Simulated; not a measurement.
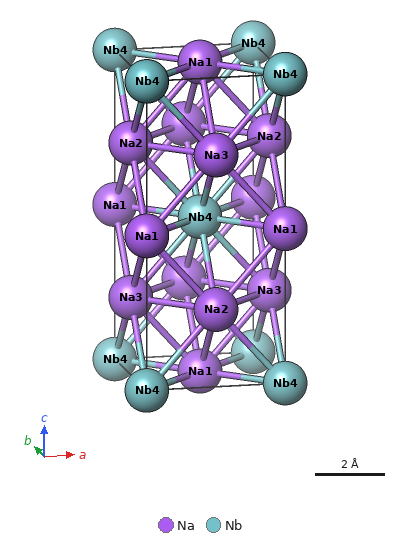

Figure 1. The input geometry (ball-and-stick view of the cell 2 times as large as that of the calculation, set on its symmetry axes, seen slightly off an axis; atoms are numbered from 1 in the order of the input). Near neighbours in the crystal (not all of them lie inside the picture): Na has 8 Na at 2.92 to 3.09 Å and 4 Nb at 2.92 to 3.09 Å; Nb has 12 Na at 2.92 to 3.09 Å.

**Na₃Nb: single-point calculation**

Na₃Nb (I4/mmm, 4 atoms in the cell), computed with DFT PBE, scalar-relativistic, plane waves, PAW, no spin polarisation.

The structure was built on a prototype by a generator; it need not be a known phase. It belongs to a series of runs on one base structure; here: TiAl3 (D0_22) type (I4/mmm, No. 139). Figures and captions count atoms from 1; the log counts them from 0 in places.

### Log
```
Engine: dft, x86_64-unknown-linux-gnu
Pseudopotentials: kind: paw
Pseudopotential: Na, paw, valence charge 9, recommended cutoff 420 eV (normal), Na.paw
Pseudopotential: Nb, paw, valence charge 13, recommended cutoff 420 eV (normal), Nb.paw
Functional definition: PBE
  parameter kappa = 0.804
  parameter beta = 0.06672455060314922
  exchange = pbe_x(kappa = kappa, mu = beta*pi^2/3)
  correlation = pbe_c(beta = beta)
Crystal: 4 atoms, lattice volume = 78.336 Å³
Basis set: ecut = 420 eV, 1555 PW (Γ), exchange–correlation on 80×80×80 points (8 copies of the dense FFT grid, shifted against one another)
Bands: 24, of which v1, the nominal top of the filled ones, is band 20 counted from 1 (19 counted from 0)
Symmetry: 16 space group operations
Space group: I4/mmm (ITA 139), of the structure as read, at distance tolerance 4.3e-5 Å
k-points: 30 of 216
Non-local potential: Na, projectors of the file, l = 0: 3, l = 1: 2, l = 2: 1
Non-local potential: Nb, projectors of the file, l = 0: 3, l = 1: 2, l = 2: 2, l = 3: 1
PAW form: soft (Blöchl's): semilocal exchange-correlation on the pseudo side does not see the compensation charge
PAW one-centre angular grid: Na, 110 points (default); XC on 64 Gauss nodes
PAW one-centre angular grid: Nb, 590 points (default); XC on 64 Gauss nodes
Initial density: superposition of atomic densities (neutral atoms: chi_scale 0, normalization atom), corrected by the library's trained network
Initial wavefunctions: pseudopotential atomic-orbital guess
Functional: x = pbe(κ = 0.804, μ = 0.2195149727645171), c = pbe(β = 0.06672455060314922)
SCF iter   1: F=—  HF=-9005.891010 eV  |F-HF|=—  |Δ(HF+E_count)|=         —  Δρ=4.33e-3  dr2=2.23e-2  ethr=1.77e-3  ⟨swp⟩=5.3  Hψ=2762  notcnv=0
preconditioner: auto → Kerker (q_TF=auto, 2.439 Å⁻¹)  [metal: Δε(μ)=0.018 eV  Ē_g=2.333 eV  σ=0.100 eV  W_gap=0.10  n_scr=14 (ndim 8)  ℏωp=11.9 eV  f_vac=0.000  D(μ)=8.48/eV (n_scr^D=106)]
SCF iter   2: F=—  HF=-9005.888380 eV  |F-HF|=—  |Δ(HF+E_count)|=   2.63e-3  Δρ=1.81e-3  dr2=4.32e-3  ethr=5.57e-5  ⟨swp⟩=1.5  Hψ=985  notcnv=0
SCF iter   3: F=—  HF=-9005.888183 eV  |F-HF|=—  |Δ(HF+E_count)|=   1.97e-4  Δρ=7.86e-4  dr2=6.84e-4  ethr=1.08e-5  ⟨swp⟩=1.6  Hψ=749  notcnv=0
SCF iter   4: F=—  HF=-9005.888112 eV  |F-HF|=—  |Δ(HF+E_count)|=   7.14e-5  Δρ=1.74e-4  dr2=4.42e-5  ethr=1.71e-6  ⟨swp⟩=2.0  Hψ=825  notcnv=0
SCF iter   5: F=—  HF=-9005.888100 eV  |F-HF|=—  |Δ(HF+E_count)|=   1.22e-5  Δρ=9.15e-5  dr2=8.74e-6  ethr=1.11e-7  ⟨swp⟩=2.0  Hψ=1229  notcnv=0
SCF iter   6: F=—  HF=-9005.888097 eV  |F-HF|=—  |Δ(HF+E_count)|=   2.63e-6  Δρ=2.88e-5  dr2=8.62e-7  ethr=2.19e-8  ⟨swp⟩=2.0  Hψ=1227  notcnv=0
SCF iter   7: F=—  HF=-9005.888097 eV  |F-HF|=—  |Δ(HF+E_count)|=   6.55e-8  Δρ=1.17e-5  dr2=1.20e-7  ethr=2.16e-9  ⟨swp⟩=2.2  Hψ=917  notcnv=0
SCF iter   8: F=-9005.888097 eV  HF=-9005.888097 eV  |F-HF|=1.83e-9  |Δ(HF+E_count)|=   2.18e-8  Δρ=3.25e-6  dr2=9.36e-9  ethr=2.50e-10  ⟨swp⟩=3.9  Hψ=2131  notcnv=0
SCF 1 converged in 8 iterations: F = -9005.888097 eV  dr2 = 9.36e-9
  greatest PAW one-centre occupation: 1.000 electrons in one spin orbital (limit 2), on the Na atom at site 0 (counted from 0), in its partial waves of l = 0
```

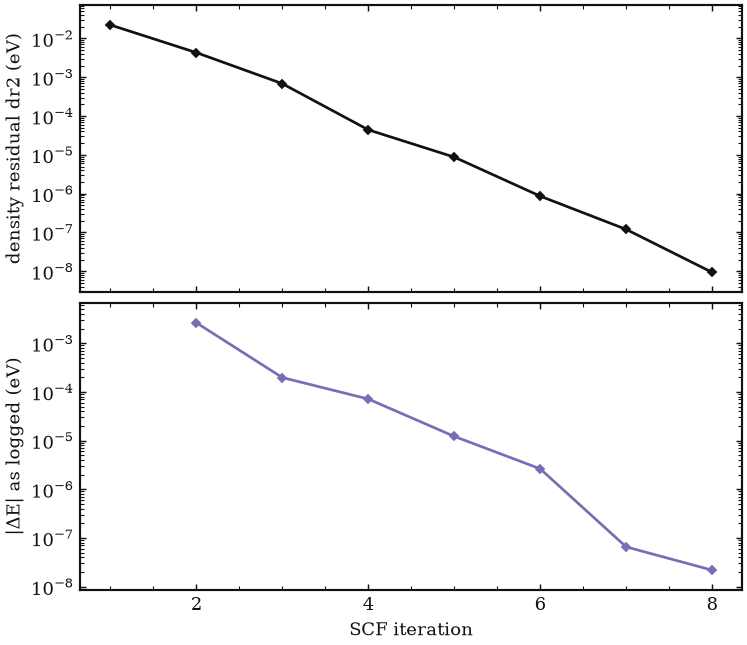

Figure 2. Convergence of the self-consistent field: density residual dr2 and size of the energy change against the SCF iteration. The residual falls at every step.

```
SCF converged after 8 iterations
Free energy (F): -9005.888097 eV
Harris-Foulkes:  -9005.888097 eV  (|F-HF|=1.83e-9)
Internal energy: -9005.843899 eV  (E = F + TS)
E sigma→0 (E₀):  -9005.865998 eV
Entropy (-TS):   -0.044198 eV (-11.049 meV/atom)
Fermi energy:    7.812381 eV
--- Per-component energies (eV) ---
  E_band       = -734.973061
  E_kinetic    = 759.233122
  E_local      = -4526.100788  (includes V_loc(G=0)·N_el)
  E_nonlocal   = 472.102110
  E_hartree    = 1574.124974
  E_xc         = -291.099117
  E_vxc        = -361.445213  (∫ρ·V_xc dr)
  E_paw        = -3863.562587  (= ΣΔE_a)
  E_vpaw       = -227.014127  (= ΣTr[D̂ρ^β])
  E_aug_tail   = -0.000092  (compensation charges beyond the density's cutoff)
  E_ewald      = -3130.541521
  E_smearing   = -0.044198  (= −TS)
  E_closure    = -0.000000  (closes the sum)
  Σ components = -9005.888097   (vs F -9005.888097, Δ=0.00e0)
--- Forces (eV/Å), atoms counted from 1 ---
  atom   1  Na     0.00000000     0.00000000     0.00000000
  atom   2  Na     0.00000000    -0.00000000     0.00000000
  atom   3  Na    -0.00000000    -0.00000000    -0.00000000
  atom   4  Nb    -0.00000000     0.00000000     0.00000000
  max |Σ_I F_I| component: 1.73e-18 eV/Å
--- Stress (GPa, compression-positive) ---
       11.230764      -0.000000       0.000000
       -0.000000      11.230764       0.000000
        0.000000       0.000000      14.623975
  P = ⅓ Tr σ = 12.3618 GPa (123.618 kbar)
--- Band table (eV; the first three rows and the last of 30) ---
  k-point 0: bands = ["-47.0891", "-44.2102", "-44.1767", "-44.0075", "-23.2077", "-23.2077", "-23.1430", "-16.2435", "-16.2435", "-16.1676", "-16.0837", "-16.0711", "-16.0711", "-15.9495", "-15.9495", "-15.9225", "3.0724", "6.8534", "7.0095", "7.9617", "7.9617", "8.3917", "10.0289", "12.4478"]
  k-point 1: bands = ["-47.0886", "-44.2059", "-44.1808", "-44.0079", "-23.2133", "-23.2104", "-23.1419", "-16.2564", "-16.1950", "-16.1527", "-16.1221", "-16.0983", "-16.0641", "-15.9606", "-15.9440", "-15.9267", "3.6344", "7.1151", "7.2911", "7.6415", "7.7104", "8.0762", "10.5075", "11.7967"]
  k-point 2: bands = ["-47.0875", "-44.1973", "-44.1889", "-44.0083", "-23.2246", "-23.2210", "-23.1398", "-16.2783", "-16.2261", "-16.1237", "-16.1213", "-16.0969", "-16.0530", "-15.9652", "-15.9380", "-15.9360", "5.1389", "7.0670", "7.3359", "7.5675", "7.8711", "7.8924", "9.7655", "10.8095"]
  k-point 29: bands = ["-47.0889", "-44.2098", "-44.1767", "-44.0082", "-23.2083", "-23.2083", "-23.1410", "-16.2476", "-16.2476", "-16.1391", "-16.0810", "-16.0663", "-16.0663", "-15.9627", "-15.9486", "-15.9486", "4.5816", "5.4203", "6.6943", "7.8368", "8.2247", "8.2247", "8.4427", "11.8233"]
```

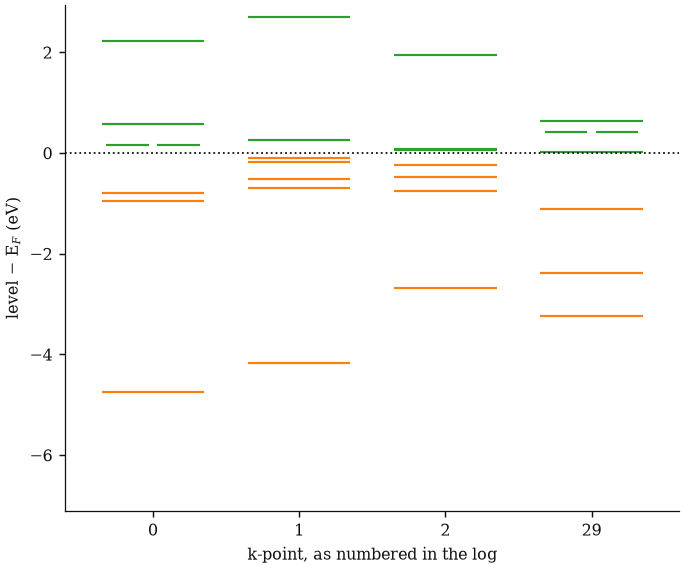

Figure 3. Kohn–Sham levels near the Fermi level (dotted) at the few k-points that the log prints; levels within 0.02 eV of each other stand side by side. The system is metallic on the full mesh.

This output came from the following input.

### Input
```yaml
crystal:
  lattice:
    - [-2.0619924672, 2.0619924672, 4.6060091475]
    - [2.0619924672, -2.0619924672, 4.6060091475]
    - [2.0619924672, 2.0619924672, -4.6060091475]
  atoms:
    - { symbol: Na, position: [0.5, 0.5, 0.0] }
    - { symbol: Na, position: [0.25, 0.75, 0.5] }
    - { symbol: Na, position: [0.75, 0.25, 0.5] }
    - { symbol: Nb, position: [0.0, 0.0, 0.0] }
basis:
  ecutwfc: 420
kpoints:
  mp_grid: { grid: [6, 6, 6] }
hamiltonian:
  xc: pbe
scf:
  occupations: { method: gaussian, width: 0.1 }
  lower_state_search: "off"
output:
  forces: true
  stress: true
  eigenvalues: true
```

Command:
```bash
dft run input.yaml --threads 1 --pin off --max-ram 2560MiB --backend cpu --events-out ev --progress --plain --runs-dir out
```

### Results in brief

```tsv
quantity	value
outcome	converged
space group (tolerance 0.01 Å)	I4/mmm (139)
electrons treated	40
free energy	−9005.8881 eV
Fermi energy	7.812 eV
gap on the k-point mesh	none (metallic)
pressure	12.36 GPa
largest force (length of the vector)	under 0.001 eV/Å
hardware	1 thread of Intel Xeon (Granite Rapids), 192 GiB of memory available, shared host
wall time	1.6 s
peak memory	0.42 GiB
```

### Remarks

The cell is under a pressure of 12.4 GPa at this level, so it is not at its equilibrium volume.
